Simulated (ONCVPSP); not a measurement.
## Pseudopotential generation for In

System: indium (In, Z = 49), core [Ar] 3d10, reference valence 4s2 4p6 4d10 5s2 5p1, valence charge 21.
Method: ONCV potential, LDA (Perdew-Wang 92), scalar-relativistic, made with ONCVPSP 4.0.1.

## The input
```
# ATOM AND REFERENCE CONFIGURATION
# atsym  z   nc   nv     iexc    psfile
  In 49.00    6    5  -001012      upf
#
#   n    l    f
    1    0    2.00
    2    0    2.00
    2    1    6.00
    3    0    2.00
    3    1    6.00
    3    2   10.00
    4    0    2.00
    4    1    6.00
    4    2   10.00
    5    0    2.00
    5    1    1.00
#
# PSEUDOPOTENTIAL AND OPTIMIZATION
# lmax
    2
#
#   l,   rc,      ep,       ncon, nbas, qcut
    0    1.10    0.00    4    9   14.40
    1    1.70    0.00    4    7    8.60
    2    1.05    0.00    3    6    8.30
#
# LOCAL POTENTIAL
# lloc, lpopt,  rc(5),   dvloc0
    2    5    1.05    0.00
#
# VANDERBILT-KLEINMAN-BYLANDER PROJECTORs
# l, nproj, debl
    0    2    2.00
    1    3    1.30
    2    0    1.90
#
# MODEL CORE CHARGE
# icmod, fcfact, rcfact
    1    0.60    0.00
#
# LOG DERIVATIVE ANALYSIS
# epsh1, epsh2, depsh
   -6.00    5.00    0.04
#
# OUTPUT GRID
# rlmax, drl
    6.00    0.01
#
# TEST CONFIGURATIONS
# ncnf
    4
# nvcnf
#   n    l    f
    5
    4    0    2.00
    4    1    6.00
    4    2   10.00
    5    0    2.00
    5    1    0.00
#
    5
    4    0    2.00
    4    1    6.00
    4    2   10.00
    5    0    1.00
    5    1    0.00
#
    5
    4    0    2.00
    4    1    6.00
    4    2   10.00
    5    0    0.00
    5    1    0.00
#
    5
    4    0    2.00
    4    1    6.00
    4    2    9.00
    5    0    2.00
    5    1    2.00
#
```

Hardware: 1 CPU thread, shared host.

Run as:
```bash
oncvpsp.x < In.dat > In.out
```

## Output (extracts)
```
ONCVPSP  (Optimized Norm-Conservinng Vanderbilt PSeudopotential)
scalar-relativistic version 4.0.1

#   n    l    f        energy (Ha)
    1    0    2.00    -1.0187332E+03
    2    0    2.00    -1.5256709E+02
    2    1    6.00    -1.3702277E+02
    3    0    2.00    -2.8931181E+01
    3    1    6.00    -2.3840476E+01
    3    2   10.00    -1.5912643E+01
    4    0    2.00    -4.3903327E+00
    4    1    6.00    -2.8683547E+00
    4    2   10.00    -6.8785574E-01
    5    0    2.00    -3.1170944E-01
    5    1    1.00    -9.9150108E-02

Reference configufation results
  iterations    23
  all-electron total energy (Ha)   -5.87644709D+03

Begin loop to  construct optimized pseudo wave functions
and semi-local pseudopoentials for all angular momenta

Calculating optimized projector #   1

 for l=   0

    Fraction of norm inside rc  0.824990
    Optimizing pswf for qcut=  14.39 a_B^-1,  ecut= 103.61 Ha
    Residual kinetic energy error=  1.24D-08 Ha
 ERROR pspot:  first pseudo wave function has node,          program will stop
 ERROR pspot: try changing psp parameters for this l
```

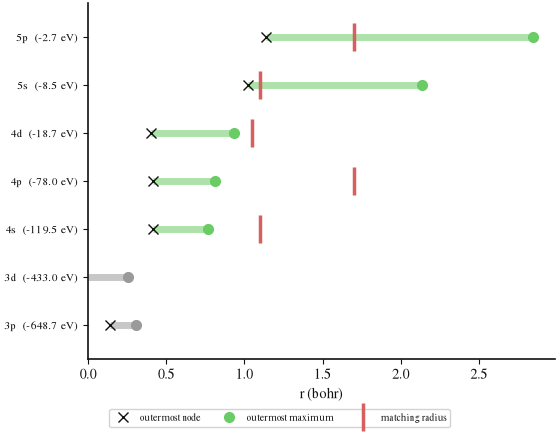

Outer shells of the all-electron reference atom: each bar runs from the outermost node (or the nucleus) to the outermost maximum of u(r); the tick is the radius chosen for the pseudo-wave. Shells without a tick have no pseudo-wave of their own. Levels, nodes and maxima are from ld1.x, scalar-relativistic.

- Radii against the shells: 4s: 1.10 bohr, outside the maximum; 4p: 1.70 bohr, outside the maximum; 4d: 1.05 bohr, outside the maximum; 5s: 1.10 bohr, between node and maximum; 5p: 1.70 bohr, between node and maximum.

## What the run reported

```tsv
quantity	value
outcome	ended with an error
```

## Diagnosis

The generator stopped with the message “ERROR pspot: first pseudo wave function has node, program will stop”. In words: the optimised pseudo-wave of the first projector has a node, so the radial equation cannot be inverted for a potential. It was at work on the s channel when it stopped.

Timing: the ONCVPSP run behind this lasted 0.22 s of wall time on one thread (processor not recorded).
